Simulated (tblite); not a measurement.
# Polarizability calculation of CH$_{2}$GaNO

System: CH$_{2}$GaNO (GaH2(NCO)).
Method: GFN1-xTB, R-SCC (tblite 0.8.0).

The geometry comes from this level: GFN2-xTB.

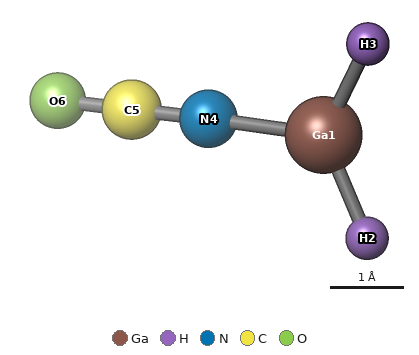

Fig. 1: The input geometry (ball-and-stick view, seen at a tilt; atoms are numbered from 1 in the order of the input). Sticks mark near contacts. Bond lengths as drawn: C–N 1.20 Å, C–O 1.15 Å, Ga–H 1.55 Å and Ga–N 1.82 Å.

The input (run.py):
```python
import json
import numpy as np
from tblite.interface import Calculator
from tblite.library import ffi
from tblite.interface import symbols_to_numbers

symbols = list(map(str, np.loadtxt("input.xyz", skiprows=2, usecols=0, dtype=str, ndmin=1)))
numbers = np.array(symbols_to_numbers(symbols))
positions = np.loadtxt("input.xyz", skiprows=2, usecols=(1, 2, 3), ndmin=2) / 0.529177210903

def dipole(field):
    calc = Calculator("GFN1-xTB", numbers, positions, charge=0, uhf=0)
    calc.set("verbosity", 0)
    calc.set("accuracy", 0.01)
    calc.add("electric-field", ffi.new("double[3]", list(field)))
    return calc.singlepoint()

F = 0.001  # field step, atomic units
sp = dipole([0.0, 0.0, 0.0])
alpha = np.array([(dipole(F * v).get('dipole') - dipole(-F * v).get('dipole')) / (2 * F) for v in np.eye(3)])
print(f"E = {sp.get('energy'):.8f} Eh")
print("polarizability tensor (bohr^3)")
for row in alpha:
    print("".join(f"{v:12.4f}" for v in row))
w = np.linalg.eigvalsh((alpha + alpha.T) / 2)
print("principal values", np.round(w, 3), " isotropic %.3f" % w.mean())
out = {k: np.asarray(sp.get(k)).tolist() for k in ("energy", "gradient", "charges", "dipole", "orbital-energies", "orbital-occupations")}
out.update(symbols=symbols, positions=(positions * 0.529177210903).tolist(), alpha=alpha.tolist())
json.dump(out, open("results.json", "w"))
```

File input.xyz:
```
6

Ga     0.634050     1.100680    -0.000710
H      2.176110     1.007170     0.048140
H     -0.210390     2.394530    -0.031980
N     -0.282780    -0.472230    -0.021410
C     -0.872970    -1.513430    -0.004830
O     -1.444020    -2.516730     0.010780
```

Hardware: 1 thread of Intel Xeon @ 2.70GHz, 189 GiB of memory available, shared host.

Command:
```bash
python run.py
```

Log:
```
E = -12.42662963 Eh
polarizability tensor (bohr^3)
     33.8465     11.3905      0.0064
     11.3906     47.2857     -0.2598
      0.0064     -0.2598     22.7464
principal values [22.741 27.345 53.793]  isotropic 34.626
```

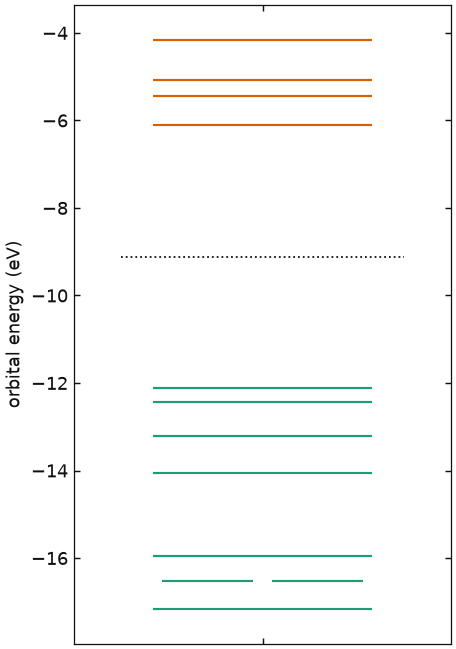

Fig. 2: Orbital energies near the frontier; the dotted line parts filled from empty levels, and levels within 0.02 eV of each other stand side by side. Highest filled −12.12 eV, lowest empty −6.11 eV, 6.01 eV apart.

Key numbers:

```tsv
quantity	value
outcome	converged
total energy	−12.426630 hartree
basis functions	25
largest force	1.830 eV/Å
HOMO	−12.12 eV
LUMO	−6.11 eV
dipole moment	3.84 D
peak memory	0.069 GiB
```

The tblite run behind this (6 atoms in its input) needed 0.16 s on one thread of Intel Xeon at 2.7 GHz. The machine was shared with other jobs.
